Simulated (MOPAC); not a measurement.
# VNHF3 (SMILES [NH]=[V]([F])([F])[F]): a chain of runs

We compute a geometry optimisation (singlet VNHF3, PM6-D3), then vibrational wavenumbers (singlet VNHF3, PM6-D3), then the charge distribution (singlet VNHF3, PM6-D3), then a single-point energy (triplet VNHF3, PM6-D3), then a geometry optimisation (triplet VNHF3, PM6-D3) of F3HNV. 

The calculation is run with MOPAC 23.2.5.

1 further run of the same task is left out (set aside as unsound or not needed).

## 1. The molecule

The species is VNHF3 (6 atoms), meant as a singlet with charge 0. SMILES: `[NH]=[V]([F])([F])[F]`. All atoms were displaced at random from a relaxed shape. The run starts from this shape.

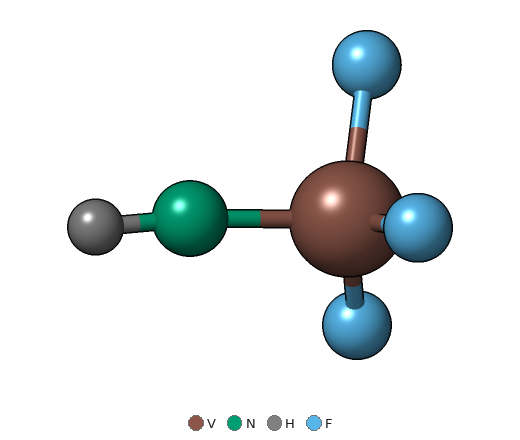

Viewed from a chosen angle; vanadium brown, nitrogen teal, hydrogen grey, fluorine blue.

## 2. A geometry optimisation at PM6-D3 (run 1)

File mol.mop:

```
PM6-D3 PRECISE GNORM=0.01 BFGS CYCLES=300 AUX(PRECISION=9) THREADS=1
F3HNV charge 0

V      0.091931 +1    -0.062520 +1    -0.492476 +1
N      0.030258 +1     0.014276 +1     1.190309 +1
H      0.065837 +1    -0.019586 +1     2.216050 +1
F      1.457009 +1     0.068625 +1    -0.954783 +1
F     -0.932865 +1     1.380198 +1    -0.938777 +1
F     -0.864722 +1    -1.387882 +1    -0.791701 +1
```

The run is started by

```console
$ mopac mol.mop
```

mol.out:

```text
MOPAC v23.2.5
PM6-D3 CALCULATION RESULTS
[...]
 *  GNORM      - EXIT WHEN GRADIENT NORM DROPS BELOW 0.010
[...]
           Empirical Formula: H N V F3  =     6 atoms
      MOLECULAR POINT GROUP   :   C1
[...]
 CYCLE:     1 TIME:   0.004 TIME LEFT:  2.00D  GRAD.:    70.251 HEAT: -190.2604
[...]
 CYCLE:    17 TIME:   0.004 TIME LEFT:  2.00D  GRAD.:     0.018 HEAT: -193.4242
[...]
     SCF FIELD WAS ACHIEVED
[...]
          FINAL HEAT OF FORMATION =       -193.42420 KCAL/MOL =    -809.28686 KJ/MOL
          COSMO AREA              =        105.79 SQUARE ANGSTROMS
          COSMO VOLUME            =         92.72 CUBIC ANGSTROMS
          GRADIENT NORM           =          0.00633          =       0.00259 PER ATOM
          IONIZATION POTENTIAL    =          9.961544 EV
          HOMO LUMO ENERGIES (EV) =         -9.962  0.682
          NO. OF FILLED LEVELS    =         16
          MOLECULAR WEIGHT        =        122.9513         POINT GROUP:  C3v
[...]
              NET ATOMIC CHARGES AND DIPOLE CONTRIBUTIONS
  ATOM NO.   TYPE          CHARGE      No. of ELECS.   s-Pop       p-Pop       d-Pop
    1          V           1.257258        3.7427     0.57490     0.67237     2.49547
    2          N          -0.283753        5.2838     1.53769     3.74606
    3          H           0.188870        0.8111     0.81113
    4          F          -0.387464        7.3875     1.91885     5.46861
    5          F          -0.387457        7.3875     1.91885     5.46860
    6          F          -0.387454        7.3875     1.91885     5.46860
 DIPOLE           X         Y         Z       TOTAL
 POINT-CHG.     0.192     0.045     3.770     3.776
 HYBRID        -0.119    -0.028    -2.338     2.341
 SUM            0.073     0.017     1.432     1.434
[...]
 * JOB ENDED NORMALLY *
[...]
```

It took 0.1 s on 1 thread of AMD EPYC 9R14 (Zen 4), shared host.

Steps, from the record of the run:

```tsv
step	energy from the first frame kept (eV)	largest force (eV/Å)
0	0.0000	1.9992
1	-0.0037	3.5002
2	-0.1238	0.3241
3	-0.1291	0.1221
4	-0.1336	0.1835
5	-0.1365	0.1095
6	-0.1370	0.0462
7	-0.1370	0.0187
8	-0.1371	0.0231
9	-0.1372	0.0156
10	-0.1372	0.0053
11	-0.1372	0.0025
12	-0.1372	0.0020
13	-0.1372	0.0018
14	-0.1372	0.0016
15	-0.1372	0.0008
16	-0.1372	0.0005
```

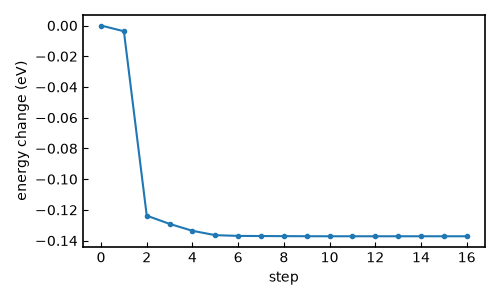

Energy along the run.

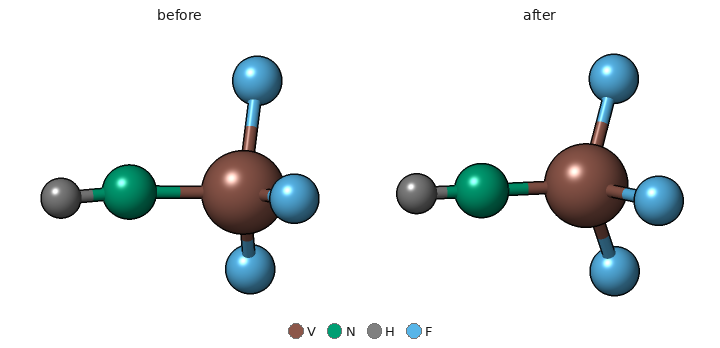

Before and after, at one scale.

After the run. Bond lengths: V1–N2 1.577 Å, V1–F4 1.759 Å, V1–F5 1.759 Å, V1–F6 1.759 Å, N2–H3 0.978 Å. Angles: N2–V1–F4 111.5°, N2–V1–F5 111.5°, N2–V1–F6 111.5°, F4–V1–F5 107.3°, F4–V1–F6 107.3°, F5–V1–F6 107.3°, V1–N2–H3 180.0°.

## 3. The harmonic vibrations at PM6-D3 (run 2)

File mol.mop:

```
PM6-D3 ISOTOPE THERMO(200,400,100) FORCE AUX(PRECISION=6) T=10M THREADS=1
F3HNV

V     -0.034169 +1    -0.011108 +1    -0.388307 +1
N      0.046229 +1     0.007692 +1     1.186962 +1
H      0.096072 +1     0.019365 +1     2.163853 +1
F      1.566382 +1     0.019475 +1    -1.117323 +1
F     -0.917869 +1     1.378386 +1    -1.006779 +1
F     -0.849871 +1    -1.454370 +1    -0.976328 +1
```

The run is started by

```console
$ mopac mol.mop
```

mol.out:

```text
MOPAC v23.2.5
PM6-D3 CALCULATION RESULTS
[...]
           Empirical Formula: H N V F3  =     6 atoms
      MOLECULAR POINT GROUP   :   C3v
[...]
 DIPOLE           X         Y         Z       TOTAL
 POINT-CHG.     3.776     0.000    -0.000     3.776
 HYBRID        -2.341    -0.000    -0.000     2.341
 SUM            1.434     0.000    -0.000     1.434
          GRADIENT NORM =   0.00691
[...]
          ZERO POINT ENERGY      11.367 KCAL/MOL
[...]
 FREQUENCY           170.69         V 1 -- F 5         +36.5% ( 80.6%)      0.0%
[...]
 FREQUENCY           228.86         V 1 -- N 2         +20.9% (111.1%)    100.0%
[...]
 FREQUENCY           566.31         V 1 -- F 6         +49.3% ( 84.8%)     97.0%
[...]
 FREQUENCY           727.08         N 2 -- H 3         +97.1% ( 98.3%)      0.0%
[...]
 FREQUENCY           869.07         V 1 -- N 2         +63.6% (119.6%)    100.0%
[...]
 FREQUENCY          2854.41         N 2 -- H 3         +99.0% (100.0%)    100.0%
[...]
           FORCE CONSTANT IN CARTESIAN COORDINATES (Millidynes/A)
    ATOM   CHEMICAL       X               Y               Z
   NUMBER   SYMBOL  FORCE CONSTANT  FORCE CONSTANT  FORCE CONSTANT
      1       V        7.192722        3.745184        3.745184
      2       N        9.252544        0.758265        0.758265
      3       H        4.516312        0.276000        0.276000
      4       F        0.669556        1.218709        1.196014
      5       F        0.669855        2.100249        0.314176
      6       F        0.669135        0.303188        2.111956
[...]
 * JOB ENDED NORMALLY *
[...]
```

Wall time 0.14 s (1 thread of AMD EPYC 9R14 (Zen 4), shared host).

## 4. The charge distribution at PM6-D3 (run 3)

File run.mop:

```
pm6-d3 localize mullik mullik 1scf threads=1 aux(precision=6)
V(NH)F3, PM6-D3
[NH]=[V]([F])([F])[F]
V -0.034169 1 -0.011108 1 -0.388307 1
N 0.046229 1 0.007692 1 1.186962 1
H 0.096072 1 0.019365 1 2.163853 1
F 1.566382 1 0.019475 1 -1.117323 1
F -0.917869 1 1.378386 1 -1.006779 1
F -0.849871 1 -1.454370 1 -0.976328 1
```

The run is started by

```console
$ mopac run.mop
```

run.out:

```text
MOPAC v23.2.5
PM6-D3 CALCULATION RESULTS
[...]
           Empirical Formula: H N V F3  =     6 atoms
      MOLECULAR POINT GROUP   :   C3v
[...]
     SCF FIELD WAS ACHIEVED
[...]
          FINAL HEAT OF FORMATION =       -193.42420 KCAL/MOL =    -809.28686 KJ/MOL
          COSMO AREA              =        105.79 SQUARE ANGSTROMS
          COSMO VOLUME            =         92.72 CUBIC ANGSTROMS
          IONIZATION POTENTIAL    =          9.961551 EV
          HOMO LUMO ENERGIES (EV) =         -9.962  0.682
          NO. OF FILLED LEVELS    =         16
          MOLECULAR WEIGHT        =        122.9513         POINT GROUP:  C3v
[...]
              NET ATOMIC CHARGES AND DIPOLE CONTRIBUTIONS
  ATOM NO.   TYPE          CHARGE      No. of ELECS.   s-Pop       p-Pop       d-Pop
    1          V           1.257255        3.7427     0.57490     0.67237     2.49547
    2          N          -0.283749        5.2837     1.53769     3.74606
    3          H           0.188868        0.8111     0.81113
    4          F          -0.387464        7.3875     1.91885     5.46861
    5          F          -0.387457        7.3875     1.91885     5.46860
    6          F          -0.387454        7.3875     1.91885     5.46860
 DIPOLE           X         Y         Z       TOTAL
 POINT-CHG.     0.192     0.045     3.770     3.776
 HYBRID        -0.119    -0.028    -2.338     2.341
 SUM            0.073     0.017     1.432     1.434
[...]
 * JOB ENDED NORMALLY *
[...]
```

It took 0.04 s on 1 thread of AMD EPYC 9R14 (Zen 4), shared host.

Atomic charges (e):

```tsv
atom	program's own	Mulliken
V1	+1.257	+1.647
N2	-0.284	-0.541
H3	+0.189	+0.186
F4	-0.387	-0.431
F5	-0.387	-0.431
F6	-0.387	-0.431
```

## 5. The triplet: a single-point energy at PM6-D3 (run 4)

File mol.mop:

```
PM6-D3 1SCF TRIPLET UHF DISP AUX(PRECISION=9) THREADS=1
job F3HNV

V -0.034169 1 -0.011108 1 -0.388307 1
N 0.046229 1 0.007692 1 1.186962 1
H 0.096072 1 0.019365 1 2.163853 1
F 1.566382 1 0.019475 1 -1.117323 1
F -0.917869 1 1.378386 1 -1.006779 1
F -0.849871 1 -1.454370 1 -0.976328 1
```

The run is started by

```console
$ mopac mol.mop
```

mol.out:

```text
MOPAC v23.2.5
PM6-D3 CALCULATION RESULTS
[...]
           Empirical Formula: H N V F3  =     6 atoms
      MOLECULAR POINT GROUP   :   C3v
[...]
     SCF FIELD WAS ACHIEVED
[...]
                              SUM =       -116.99919 KCAL/MOL = FINAL HEAT OF FORMATION
          TOTAL ENERGY            =      -1711.25986 EV
          ELECTRONIC ENERGY       =      -3845.65726 EV
          CORE-CORE REPULSION     =       2134.39740 EV
          COSMO AREA              =        105.79 SQUARE ANGSTROMS
          COSMO VOLUME            =         92.72 CUBIC ANGSTROMS
          IONIZATION POTENTIAL    =          6.027995 EV
          ALPHA SOMO LUMO (EV)    =         -6.028  0.988
          BETA  SOMO LUMO (EV)    =        -10.152 -2.012
          NO. OF ALPHA ELECTRONS  =         17
          NO. OF BETA  ELECTRONS  =         15
          MOLECULAR WEIGHT        =        122.9513         POINT GROUP:  C3v
[...]
              NET ATOMIC CHARGES AND DIPOLE CONTRIBUTIONS
  ATOM NO.   TYPE          CHARGE      No. of ELECS.   s-Pop       p-Pop       d-Pop
    1          V           1.112749        3.8873     0.56899     0.56932     2.74894
    2          N          -0.147267        5.1473     1.56031     3.58695
    3          H           0.180402        0.8196     0.81960
    4          F          -0.372711        7.3727     1.91959     5.45312
    5          F          -0.386540        7.3865     1.91808     5.46846
    6          F          -0.386633        7.3866     1.91810     5.46853
 DIPOLE           X         Y         Z       TOTAL
 POINT-CHG.     0.346     0.059     4.643     4.656
 HYBRID         0.016    -0.022    -0.719     0.720
 SUM            0.362     0.037     3.923     3.940
[...]
                    (S**2)  =    2.019609
[...]
 * JOB ENDED NORMALLY *
[...]
```

Wall time 0.06 s (1 thread of AMD EPYC 9R14 (Zen 4), shared host).

## 6. The triplet: a structure relaxation at PM6-D3 (run 5)

File calc.mop:

```
pm6-d3 triplet uhf ef gnorm=0.01 cycles=200 aux(precision=9) threads=1
F3HNV

V     -0.034169 +1    -0.011108 +1    -0.388307 +1
N      0.046229 +1     0.007692 +1     1.186962 +1
H      0.096072 +1     0.019365 +1     2.163853 +1
F      1.566382 +1     0.019475 +1    -1.117323 +1
F     -0.917869 +1     1.378386 +1    -1.006779 +1
F     -0.849871 +1    -1.454370 +1    -0.976328 +1
```

The run is started by

```console
$ mopac calc.mop
```

calc.out:

```text
MOPAC v23.2.5
PM6-D3 CALCULATION RESULTS
[...]
 *  GNORM      - EXIT WHEN GRADIENT NORM DROPS BELOW 0.010
[...]
           Empirical Formula: H N V F3  =     6 atoms
      MOLECULAR POINT GROUP   :   C3v
[...]
 CYCLE:     1 TIME:   0.031 TIME LEFT:  2.00D  GRAD.:   171.894 HEAT: -116.9992
[...]
 CYCLE:   130 TIME:   0.000 TIME LEFT:  2.00D  GRAD.:     0.009 HEAT: -146.2823
[...]
     SCF FIELD WAS ACHIEVED
[...]
          FINAL HEAT OF FORMATION =       -146.28226 KCAL/MOL =    -612.04499 KJ/MOL
          COSMO AREA              =        108.58 SQUARE ANGSTROMS
          COSMO VOLUME            =         96.34 CUBIC ANGSTROMS
          GRADIENT NORM           =          0.00855          =       0.00349 PER ATOM
          IONIZATION POTENTIAL    =          7.847893 EV
          ALPHA SOMO LUMO (EV)    =         -7.848  0.545
          BETA  SOMO LUMO (EV)    =         -9.447 -1.137
          NO. OF ALPHA ELECTRONS  =         17
          NO. OF BETA  ELECTRONS  =         15
          MOLECULAR WEIGHT        =        122.9513         POINT GROUP:  Cs
[...]
                             CARTESIAN COORDINATES
   1    V       -0.060805963    -0.012282055    -0.451445483
   2    N       -0.449228116    -0.002375428     1.353070854
   3    H       -0.304813126     0.010041726     2.323787311
   4    F        1.175763468     0.001757983    -1.678879988
   5    F       -0.443916935     1.652956690    -0.765872380
   6    F       -0.371833479    -1.698509485    -0.731754095
           Empirical Formula: H N V F3  =     6 atoms
      MOLECULAR POINT GROUP   :   Cs
[...]
 DIPOLE           X         Y         Z       TOTAL
 POINT-CHG.    -0.576     0.018     3.004     3.058
 HYBRID         0.311     0.005    -0.157     0.349
 SUM           -0.265     0.023     2.846     2.859
[...]
 * JOB ENDED NORMALLY *
[...]
```

Run time: 0.5 s. Hardware: 1 thread of AMD EPYC 9R14 (Zen 4), shared host.

Steps, from the record of the run:

```tsv
step	energy from the first frame kept (eV)	largest force (eV/Å)
0	0.0000	5.4207
6	-0.8849	0.8354
12	-1.0303	0.2158
18	-1.0708	0.2143
24	-1.0857	0.0484
30	-1.0891	0.0569
36	-1.0941	0.0868
42	-1.0994	0.0880
48	-1.1153	0.1523
54	-1.1238	0.1884
60	-1.1574	0.5299
66	-1.1856	0.4478
72	-1.2002	0.2626
78	-1.2288	0.2327
84	-1.2324	0.2402
90	-1.2545	0.1239
96	-1.2627	0.1157
102	-1.2687	0.0528
108	-1.2692	0.0526
114	-1.2697	0.0179
120	-1.2698	0.0018
126	-1.2698	0.0005
129	-1.2698	0.0002
```

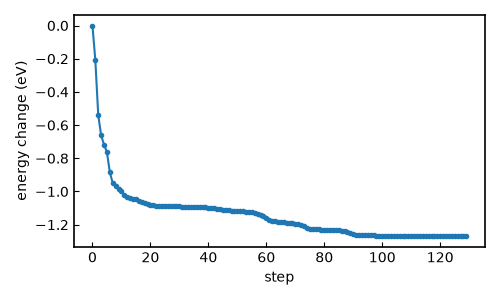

Energy along the run.

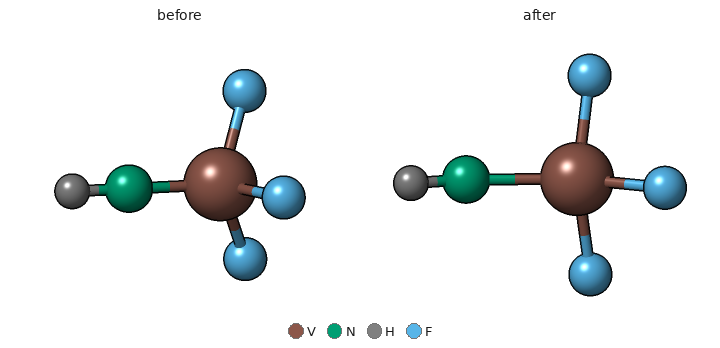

Before and after, at one scale.

After the run. Bond lengths: V1–N2 1.846 Å, V1–F4 1.742 Å, V1–F5 1.737 Å, V1–F6 1.737 Å, N2–H3 0.981 Å. Angles: N2–V1–F4 146.9°, N2–V1–F5 97.2°, N2–V1–F6 97.2°, F4–V1–F5 91.2°, F4–V1–F6 91.2°, F5–V1–F6 149.5°, V1–N2–H3 159.4°.

## 7. Summary of results

| quantity | value |
| --- | --- |
| run 1, PM6-D3: dipole moment | 1.43 D |
| run 1, PM6-D3: HOMO energy | -9.96 eV |
| run 1, PM6-D3: LUMO energy | 0.68 eV |
| run 1, PM6-D3: HOMO–LUMO gap | 10.64 eV |
| run 1, PM6-D3: heat of formation | -193.4 kcal/mol |
| triplet, run 4: total energy | -62.88764 Eh |
| triplet, run 4: dipole moment | 3.94 D |
| triplet, run 4: HOMO energy (over α and β) | -6.03 eV |
| triplet, run 4: LUMO energy (over α and β) | -2.01 eV |
| triplet, run 4: dispersion energy | -4.36 kJ/mol |
| triplet, run 4: heat of formation | -117.0 kcal/mol |
| triplet, run 4: ⟨S²⟩ | 2.020 |
| triplet, run 5: dipole moment | 2.86 D |
| triplet, run 5: HOMO energy (over α and β) | -7.85 eV |
| triplet, run 5: LUMO energy (over α and β) | -1.14 eV |
| triplet, run 5: heat of formation | -146.3 kcal/mol |
| triplet, run 5: ⟨S²⟩ | 2.028 |
| vertical energy of the triplet above the singlet | 3.314 eV |
| adiabatic energy of the triplet above the singlet (no zero-point term) | 2.044 eV |

**Reading.** At this shape the triplet lies 3.31 eV (320 kJ/mol) above the singlet. The adiabatic energy of the triplet above the singlet (no zero-point term) is 2.04 eV (47 kcal/mol). The optimisation (run 1, PM6-D3) took 16 steps and changed the energy by -0.137 eV. The optimisation (triplet, run 5) took 129 steps and changed the energy by -1.270 eV.
